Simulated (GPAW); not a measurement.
# A Mn chain with one O atom in line: converging a transmission, part 5 of 6

How do the numerical settings move the conductance of a Mn chain with one O atom in line?

GPAW 26.7.0; GPAW LCAO, PAW setups; Landauer transmission from Green's functions with principal layers (ASE), zero bias.

So far, conductance (G₀): step 2 (the reference run) 1.22; step 13 (broadening 1.00e-6 eV) 1.23; step 14 (broadening 0.001 eV) 1.17; step 15 (broadening 0.01 eV) 0.754; step 16 (broadening 0.05 eV) 0.220.

### Step 18. Grid spacing: h = 0.3

The real-space grid carries density and potential; a coarse one breaks translation symmetry along the lead and scatters electrons that should pass.

This step: GPAW LCAO, PAW setups; Landauer transmission from Green's functions with principal layers (ASE), zero bias (GPAW 26.7.0).

Input file run.py:

```python
import json
import numpy as np
from ase import Atoms
from ase.transport.calculators import TransportCalculator
from gpaw import GPAW, FermiDirac
from gpaw.lcao.tools import get_lcao_hamiltonian
from scipy.linalg import eigh

# The junction with lead layers at both ends, along the third cell vector
device = Atoms(
    ['Mn', 'Mn', 'Mn', 'Mn', 'Mn', 'Mn', 'O', 'Mn', 'Mn', 'Mn', 'Mn', 'Mn', 'Mn'],
    positions=[
        [4.50000, 4.50000, 1.25000],
        [4.50000, 4.50000, 3.75000],
        [4.50000, 4.50000, 6.25000],
        [4.50000, 4.50000, 8.75000],
        [4.50000, 4.50000, 11.25000],
        [4.50000, 4.50000, 13.75000],
        [4.50000, 4.50000, 15.43990],
        [4.50000, 4.50000, 17.12980],
        [4.50000, 4.50000, 19.62980],
        [4.50000, 4.50000, 22.12980],
        [4.50000, 4.50000, 24.62980],
        [4.50000, 4.50000, 27.12980],
        [4.50000, 4.50000, 29.62980]],
    cell=[[9.0, 0.0, 0.0], [0.0, 9.0, 0.0], [0.0, 0.0, 30.8798]],
    pbc=True,
    magmoms=[4.0, 4.0, 4.0, 4.0, 4.0, 4.0, 0.0, 4.0, 4.0, 4.0, 4.0, 4.0, 4.0])

# One principal layer of the lead: the first 4 atoms of the device
lead = Atoms(
    ['Mn', 'Mn', 'Mn', 'Mn'],
    positions=[
        [4.50000, 4.50000, 1.25000],
        [4.50000, 4.50000, 3.75000],
        [4.50000, 4.50000, 6.25000],
        [4.50000, 4.50000, 8.75000]],
    cell=[[9.0, 0.0, 0.0], [0.0, 9.0, 0.0], [0.0, 0.0, 10.0]],
    pbc=True,
    magmoms=[4.0, 4.0, 4.0, 4.0])

settings = dict(mode='lcao', basis='dzp', xc='LDA', h=0.3,
                occupations=FermiDirac(0.1), maxiter=250,
                mixer=dict(beta=0.05, nmaxold=8, weight=100.0),
                convergence=dict(density=0.0001))
energies = np.arange(-2, 2 + 1e-9, 0.05)
eta = 0.0001
n1, n2 = 1, 1
# k and -k transmit alike, so half of the mesh across the current serves
mesh = [(i, j) for i in range(n1) for j in range(n2) if (i, j) <= (-i % n1, -j % n2)]
weights = np.array([1 if (i, j) == (-i % n1, -j % n2) else 2 for i, j in mesh]) / (n1 * n2)


def ground_state(atoms, size, txt):
    atoms.calc = GPAW(kpts={'size': size, 'gamma': True}, symmetry={'tolerance': 1e-3}, txt=txt, **settings)
    atoms.get_potential_energy()
    return atoms.calc.get_fermi_level()


def blocks(atoms, fermi, points, nz, cells):
    """H - E_F S and S between cell 0 and the cells above it, at each point across the current."""
    kz = np.arange(nz) / nz
    calc = atoms.calc.fixed_density(kpts=[(*k, z) for k in points for z in kz], symmetry='off', txt=None)
    H, S = get_lcao_hamiltonian(calc)
    H = (H - fermi * S).reshape(len(H), len(points), nz, *S.shape[1:])
    S = S.reshape(H.shape[1:])
    phases = [np.exp(-2j * np.pi * kz * R) / nz for R in cells]
    return [(np.einsum('skzij,z->ksij', H, p), np.einsum('kzij,z->kij', S, p)) for p in phases]


def pair(a, b):
    return np.block([[a, b], [b.T.conj(), a]])


def count_channels(h, s, cells, nk=240):
    """Half the number of times that the lead's bands cross each energy, unfolded to its shortest repeat."""
    b = len(h) // cells
    bands = []
    for k in (np.arange(nk + 1) + 0.5) / nk:
        hk, sk = h[:b, :b].copy(), s[:b, :b].copy()
        for R in range(1, cells):
            phase, block = np.exp(2j * np.pi * k * R), slice(R * b, (R + 1) * b)
            hk += h[:b, block] * phase + (h[:b, block] * phase).T.conj()
            sk += s[:b, block] * phase + (s[:b, block] * phase).T.conj()
        bands.append(eigh(hk, sk, eigvals_only=True))
    below = np.array(bands)[:, :, None] < energies
    return (below[1:] != below[:-1]).sum((0, 1)) / 2


fermi_lead = ground_state(lead, (1, 1, 11), 'lead.txt')
fermi_device = ground_state(device, (1, 1, 3), 'device.txt')
T, channels, eigen, tail, misfit, shifts = [], [], [], 0.0, 0.0, []
for first in range(0, len(mesh), 328):
    points = [(i / n1, j / n2) for i, j in mesh[first:first + 328]]
    (H0k, S0k), (H1k, S1k), (H2k, _) = blocks(lead, fermi_lead, points, 5, range(3))
    [(Hk, Sk)] = blocks(device, fermi_device, points, 2, [0])
    tail = max(tail, abs(H2k).max())
    for H0, S0, H1, S1, H, S in zip(H0k, S0k, H1k, S1k, Hk, Sk):
        n = len(S0)
        # Shift the lead onto the potential of the device's first layer
        shift = ((H[:, 0, 0] - H0[:, 0, 0]) / S0[0, 0]).real.mean()
        shifts.append(shift)
        misfit = max(misfit, abs(H[:, :n, :n] - H0 - shift * S0).max())
        Tk, Ck, Ek = [], [], []
        for s in range(len(H)):
            t = s % len(H0)  # a lead without moments serves both spins
            h1, s1 = pair(H0[t] + shift * S0, H1[t] + shift * S1), pair(S0, S1)
            leads = dict(h1=h1, s1=s1, energies=energies, eta=eta, eta1=eta, eta2=eta)
            calc = TransportCalculator(h=H[s], s=S, eigenchannels=0, **leads)
            Tk.append(calc.get_transmission())
            Ck.append(count_channels(h1, s1, 8))
        T.append(Tk)
        channels.append(Ck)
        eigen.append(Ek)
T, channels = np.array(T), np.array(channels)
mean, open_channels = np.einsum('kse,k->se', T, weights), np.einsum('kse,k->se', channels, weights)

print(f'basis functions: device {len(S)}, principal layer {n}')
print(f'Fermi level: lead {fermi_lead:.4f} eV, device {fermi_device:.4f} eV; lead shifted by {np.mean(shifts):.4f} eV')
print(f'largest coupling past the next layer {tail:.2e} eV, largest misfit of the first layer {misfit:.3f} eV')
print('  E-E_F (eV)   ' + 'T up        T down      channels up  channels down')
for e, t, c in zip(energies, mean.T, open_channels.T):
    print(f'{e:10.3f}  ', *[f'{x:11.4e}' for x in t], *[f'{x:9.4f}' for x in c])

kT = 8.617333e-5 * 77
fine = np.linspace(energies[0], energies[-1], 4001)
both = np.exp(np.interp(fine, energies, np.log(np.maximum(mean.sum(0) * 2 / len(mean), 1e-30))))
fermi = lambda mu: 1 / (1 + np.exp(np.clip((fine - mu) / kT, -200, 200)))
slope = fermi(0) * (1 - fermi(0)) / kT
G = np.trapezoid(both * slope, fine) / 2
seebeck = -np.trapezoid(both * slope * fine, fine) / (2 * G * 77) * 1e6
print(f'conductance at 77 K: {G:.5g} G0 a cell; thermopower {seebeck:.4g} uV/K')
bias = [0.1, 0.2, 0.5, 1.0, 1.5, 2.0]
current = [38.74 * np.trapezoid(both * (fermi(V / 2) - fermi(-V / 2)), fine) for V in bias]
for V, I in zip(bias, current):
    print(f'current from the zero-bias T(E) at {V} V: {I:.5g} uA')
zero = abs(energies).argmin()
json.dump(dict(energies=energies.tolist(), T=mean.tolist(), channels=open_channels.tolist(), G=G, seebeck=seebeck,
               bias=bias, current=current, tail=tail, misfit=misfit, shift=np.mean(shifts), n_device=len(S), n_lead=n,
               fermi=[fermi_lead, fermi_device], energy=device.get_potential_energy(),
               moments=device.get_magnetic_moments().tolist(), mesh=mesh, weights=weights.tolist(),
               T_k=T[:, :, zero].tolist(), eigen=np.array(eigen[0]).tolist()), open('result.json', 'w'))
```

On the command line:

```sh
$ OMP_NUM_THREADS=1 OPENBLAS_NUM_THREADS=1 python run.py
```

What it wrote:

```text
basis functions: device 361, principal layer 116
Fermi level: lead -2.4577 eV, device -2.5617 eV; lead shifted by -0.0140 eV
largest coupling past the next layer 1.50e-07 eV, largest misfit of the first layer 0.062 eV
  E-E_F (eV)   T up        T down      channels up  channels down
    -2.000    2.1200e+00  3.8684e-02    4.0000    1.0000
    -1.950    2.0120e+00  4.0542e-02    4.0000    1.0000
    -1.900    1.9002e+00  4.2264e-02    4.0000    1.0000
    -1.850    1.7865e+00  4.3845e-02    4.0000    1.0000
    -1.800    1.7173e+00  4.5285e-02    4.0000    1.0000
    -1.750    1.5695e+00  4.6589e-02    4.0000    1.0000
    -1.700    1.4748e+00  4.7762e-02    4.0000    1.0000
    -1.650    1.3731e+00  4.8812e-02    4.0000    1.0000
    -1.600    1.2857e+00  4.9750e-02    4.0000    1.0000
    -1.550    1.2038e+00  5.0583e-02    4.0000    1.0000
    -1.500    1.1166e+00  5.1320e-02    4.0000    1.0000
    -1.450    8.8387e-01  5.1969e-02    4.0000    1.0000
    -1.400    7.6879e-01  5.2536e-02    3.0000    1.0000
    -1.350    6.7906e-01  5.3029e-02    3.0000    1.0000
    -1.300    7.5282e-01  5.3450e-02    1.0000    1.0000
    -1.250    8.8161e-01  5.3805e-02    1.0000    1.0000
[...]
1.650    3.0709e-01  1.0167e+00    3.0000    2.0000
     1.700    2.9091e-01  5.6025e-01    3.0000    1.0000
     1.750    2.8465e-01  6.4551e-01    2.0000    1.0000
     1.800    2.8242e-01  7.0923e-01    2.0000    1.0000
     1.850    2.7884e-01  7.4772e-01    2.0000    1.0000
     1.900    2.7408e-01  7.7123e-01    2.0000    1.0000
     1.950    2.6833e-01  7.8405e-01    2.0000    1.0000
     2.000    2.6176e-01  7.8837e-01    2.0000    1.0000
conductance at 77 K: 1.1797 G0 a cell; thermopower -0.1753 uV/K
current from the zero-bias T(E) at 0.1 V: 9.3004 uA
current from the zero-bias T(E) at 0.2 V: 17.483 uA
current from the zero-bias T(E) at 0.5 V: 37.238 uA
current from the zero-bias T(E) at 1.0 V: 69.116 uA
current from the zero-bias T(E) at 1.5 V: 103.54 uA
current from the zero-bias T(E) at 2.0 V: 141.78 uA
```

It took 98 s on 1 thread of Arm Neoverse V2, shared host; peak memory 0.63 GiB.

Numbers from this step:

- conductance: 1.180 G₀
- largest coupling past the next principal layer: 1.50e-7 eV
- largest misfit of the first principal layer: 0.06205 eV
- shift that aligns the lead: -0.01398 eV
- transmission at the Fermi level, spin up: 0.3293
- transmission at the Fermi level, spin down: 2.001
- lead channels, spin down: 4

Each spin. The transmission, zone mean by energy, zero at the Fermi level:

| energy (eV) | T, spin up | T, spin down |
| --- | --- | --- |
| -2.000 | 2.12 | 0.0387 |
| -1.800 | 1.72 | 0.0453 |
| -1.600 | 1.29 | 0.0497 |
| -1.400 | 0.769 | 0.0525 |
| -1.200 | 0.965 | 0.0541 |
| -1.150 | 0.998 | 0.0543 |
| -1.000 | 0.898 | 0.0547 |
| -0.800 | 0.687 | 0.0547 |
| -0.600 | 0.538 | 0.0555 |
| -0.400 | 0.441 | 0.0627 |
| -0.200 | 0.375 | 0.118 |
| 0.000 | 0.329 | 2.00 |
| 0.200 | 0.295 | 2.46 |
| 0.400 | 0.267 | 2.53 |
| 0.600 | 0.244 | 2.67 |
| 0.800 | 0.311 | 2.76 |
| 1.000 | 0.363 | 2.87 |
| 1.150 | 0.369 | 2.85 |
| 1.200 | 0.368 | 2.74 |
| 1.300 | 0.363 | 2.96 |
| 1.400 | 0.354 | 1.02 |
| 1.600 | 0.321 | 1.02 |
| 1.800 | 0.282 | 0.709 |
| 2.000 | 0.262 | 0.788 |

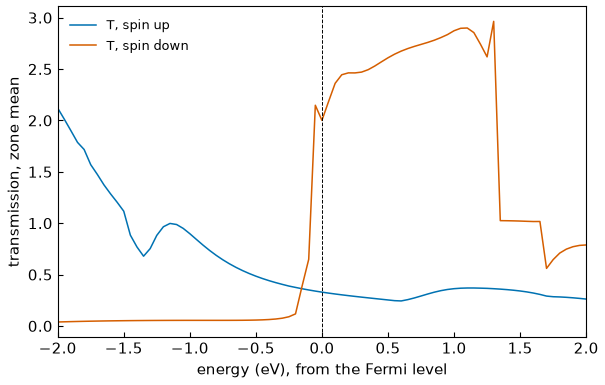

Transmission, zone mean, plotted against energy.

Crossings of the lead's bands, unfolded to its shortest repeat. Table of open channels, zone mean by energy, zero at the Fermi level:

| energy (eV) | channels, spin up | channels, spin down |
| --- | --- | --- |
| -2.000 | 4 | 1 |
| -1.500 | 4 | 1 |
| -1.000 | 1 | 1 |
| -0.500 | 1 | 1 |
| 0.000 | 1 | 4 |
| 0.500 | 1 | 4 |
| 1.000 | 3 | 6 |
| 1.500 | 3 | 2 |
| 2.000 | 2 | 1 |

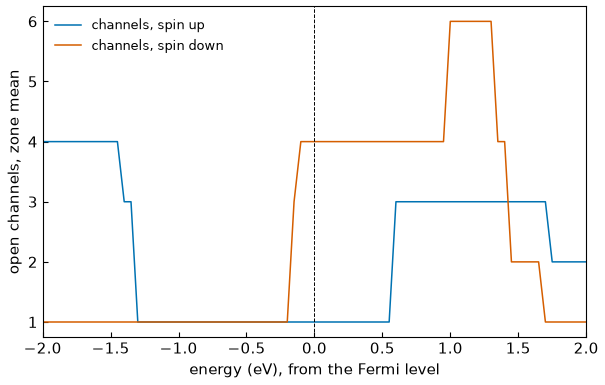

Open channels, zone mean, plotted against energy.

Not self-consistent under bias; the bias window is split evenly. The current through one cell, from the zero-bias transmission by bias:

| bias (V) | current through one cell, from the zero-bias transmission (μA) |
| --- | --- |
| 0.100 | 9.30 |
| 0.200 | 17.5 |
| 0.500 | 37.2 |
| 1.000 | 69.1 |
| 1.500 | 104 |
| 2.000 | 142 |

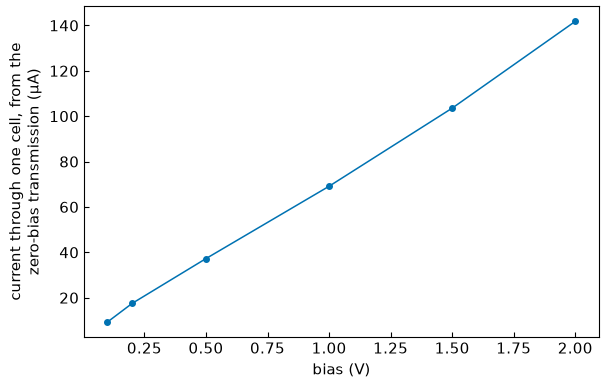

Current through one cell, from the zero-bias transmission against bias.

The conductance, 1.18 G₀, lies 3.4 % below that of the base run.

### Step 19. Varying the grid spacing

Edit run.py of step 18 so:

```diff
@@ -41,3 +41,3 @@
 
-settings = dict(mode='lcao', basis='dzp', xc='LDA', h=0.3,
+settings = dict(mode='lcao', basis='dzp', xc='LDA', h=0.26,
                 occupations=FermiDirac(0.1), maxiter=250,
```

What it wrote:

```text
basis functions: device 361, principal layer 116
Fermi level: lead -2.4581 eV, device -2.5611 eV; lead shifted by -0.0141 eV
largest coupling past the next layer 1.49e-07 eV, largest misfit of the first layer 0.062 eV
  E-E_F (eV)   T up        T down      [channel counts left out]
    -2.000    2.1332e+00  4.0707e-02
    -1.950    2.0301e+00  4.2694e-02
    -1.900    1.9233e+00  4.4545e-02
    -1.850    1.8144e+00  4.6251e-02
    -1.800    1.6926e+00  4.7809e-02
    -1.750    1.5937e+00  4.9223e-02
    -1.700    1.4802e+00  5.0497e-02
    -1.650    1.3858e+00  5.1638e-02
    -1.600    1.2905e+00  5.2655e-02
    -1.550    1.2012e+00  5.3557e-02
    -1.500    1.1091e+00  5.4352e-02
    -1.450    8.9629e-01  5.5050e-02
    -1.400    7.5182e-01  5.5657e-02
    -1.350    6.4164e-01  5.6180e-02
    -1.300    7.1803e-01  5.6623e-02
    -1.250    8.4997e-01  5.6991e-02
[...]
1.650    3.0343e-01  1.0161e+00
     1.700    2.8599e-01  9.9614e-01
     1.750    2.7652e-01  6.5693e-01
     1.800    2.7405e-01  7.1976e-01
     1.850    2.7022e-01  7.5796e-01
     1.900    2.6520e-01  7.8129e-01
     1.950    2.5918e-01  7.9410e-01
     2.000    2.5234e-01  7.9859e-01
conductance at 77 K: 1.209 G0 a cell; thermopower -0.04179 uV/K
current from the zero-bias T(E) at 0.1 V: 9.5082 uA
current from the zero-bias T(E) at 0.2 V: 17.934 uA
current from the zero-bias T(E) at 0.5 V: 37.905 uA
current from the zero-bias T(E) at 1.0 V: 70.348 uA
current from the zero-bias T(E) at 1.5 V: 105.29 uA
current from the zero-bias T(E) at 2.0 V: 144.03 uA
```

Run time: 2 min. Hardware: 1 thread; peak memory 0.9 GiB.

This step gave:

- conductance: 1.209 G₀
- largest coupling past the next principal layer: 1.49e-7 eV
- largest misfit of the first principal layer: 0.06218 eV
- shift that aligns the lead: -0.01413 eV
- transmission at the Fermi level, spin up: 0.3513
- transmission at the Fermi level, spin down: 2.040

Each spin. Table of transmission, zone mean by energy, zero at the Fermi level:

| energy (eV) | T, spin up | T, spin down |
| --- | --- | --- |
| -2.000 | 2.13 | 0.0407 |
| -1.500 | 1.11 | 0.0544 |
| -1.100 | 0.996 | 0.0577 |
| -1.000 | 0.927 | 0.0578 |
| -0.500 | 0.517 | 0.0606 |
| 0.000 | 0.351 | 2.04 |
| 0.500 | 0.270 | 2.61 |
| 1.000 | 0.372 | 2.87 |
| 1.100 | 0.377 | 2.88 |
| 1.300 | 0.366 | 2.91 |
| 1.500 | 0.340 | 1.02 |
| 2.000 | 0.252 | 0.799 |

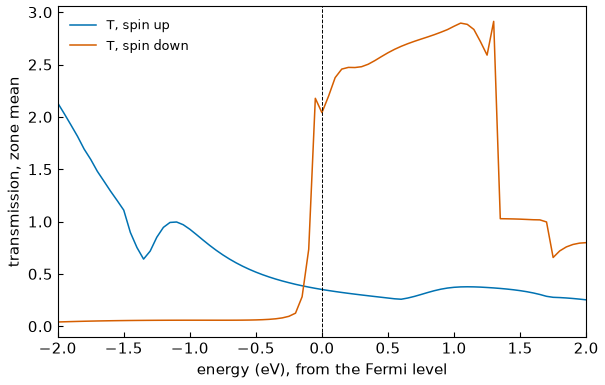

Transmission, zone mean, plotted against energy.

Not self-consistent under bias; the bias window is split evenly. Table of current through one cell, from the zero-bias transmission by bias:

| bias (V) | current through one cell, from the zero-bias transmission (μA) |
| --- | --- |
| 0.100 | 9.51 |
| 0.200 | 17.9 |
| 0.500 | 37.9 |
| 1.000 | 70.3 |
| 1.500 | 105 |
| 2.000 | 144 |

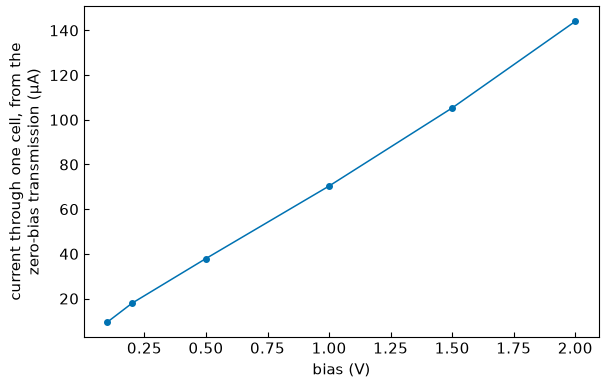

Current through one cell, from the zero-bias transmission, plotted against bias.

The conductance, 1.21 G₀, lies 1.0 % below that of the base run.

### Step 20. Grid spacing: h = 0.22

Edit run.py of step 19 so:

```diff
@@ -41,3 +41,3 @@
 
-settings = dict(mode='lcao', basis='dzp', xc='LDA', h=0.26,
+settings = dict(mode='lcao', basis='dzp', xc='LDA', h=0.22,
                 occupations=FermiDirac(0.1), maxiter=250,
```

What it wrote:

```text
basis functions: device 361, principal layer 116
Fermi level: lead -2.4585 eV, device -2.5614 eV; lead shifted by -0.0126 eV
largest coupling past the next layer 1.47e-07 eV, largest misfit of the first layer 0.060 eV
  E-E_F (eV)   T up        T down      [channel counts left out]
    -2.000    2.1316e+00  4.1114e-02
    -1.950    2.0293e+00  4.3076e-02
    -1.900    1.9241e+00  4.4897e-02
[...]
1.950    2.5881e-01  7.9532e-01
     2.000    2.5216e-01  7.9946e-01
conductance at 77 K: 1.2388 G0 a cell; thermopower -0.3561 uV/K
current from the zero-bias T(E) at 0.1 V: 9.6347 uA
current from the zero-bias T(E) at 0.2 V: 18.07 uA
current from the zero-bias T(E) at 0.5 V: 37.984 uA
current from the zero-bias T(E) at 1.0 V: 70.502 uA
current from the zero-bias T(E) at 1.5 V: 105.51 uA
current from the zero-bias T(E) at 2.0 V: 144.33 uA
```

The job ended after 2.3 min (1 thread; peak memory 1.1 GiB).

The conductance, 1.24 G₀, lies 1.5 % above that of the base run.

### Step 21. Grid spacing: h = 0.16

Edit run.py of step 20 so:

```diff
@@ -41,3 +41,3 @@
 
-settings = dict(mode='lcao', basis='dzp', xc='LDA', h=0.22,
+settings = dict(mode='lcao', basis='dzp', xc='LDA', h=0.16,
                 occupations=FermiDirac(0.1), maxiter=250,
```

What it wrote:

```text
basis functions: device 361, principal layer 116
Fermi level: lead -2.4587 eV, device -2.5614 eV; lead shifted by -0.0131 eV
largest coupling past the next layer 1.48e-07 eV, largest misfit of the first layer 0.061 eV
  E-E_F (eV)   T up        T down      [channel counts left out]
    -2.000    2.1307e+00  4.1019e-02
    -1.950    2.0284e+00  4.2980e-02
    -1.900    1.9235e+00  4.4799e-02
[...]
1.950    2.5662e-01  7.9492e-01
     2.000    2.4990e-01  7.9908e-01
conductance at 77 K: 1.2391 G0 a cell; thermopower -0.3292 uV/K
current from the zero-bias T(E) at 0.1 V: 9.6285 uA
current from the zero-bias T(E) at 0.2 V: 18.063 uA
current from the zero-bias T(E) at 0.5 V: 37.996 uA
current from the zero-bias T(E) at 1.0 V: 70.449 uA
current from the zero-bias T(E) at 1.5 V: 105.4 uA
current from the zero-bias T(E) at 2.0 V: 144.17 uA
```

Wall time 4.6 min (1 thread); peak memory 2.6 GiB.

The conductance, 1.24 G₀, lies 1.5 % above that of the base run.

[end of part 5 of 6]

[Logs are printed without paths, hosts, clocks, repeated set-up lines and the standing remarks that a program may print on its own settings, such as how far it seeks lower states.]

[Hosts, paths, dates, database ids (printed as entryN), source tags and the programs' standing remarks are cut or masked in the printed files.]
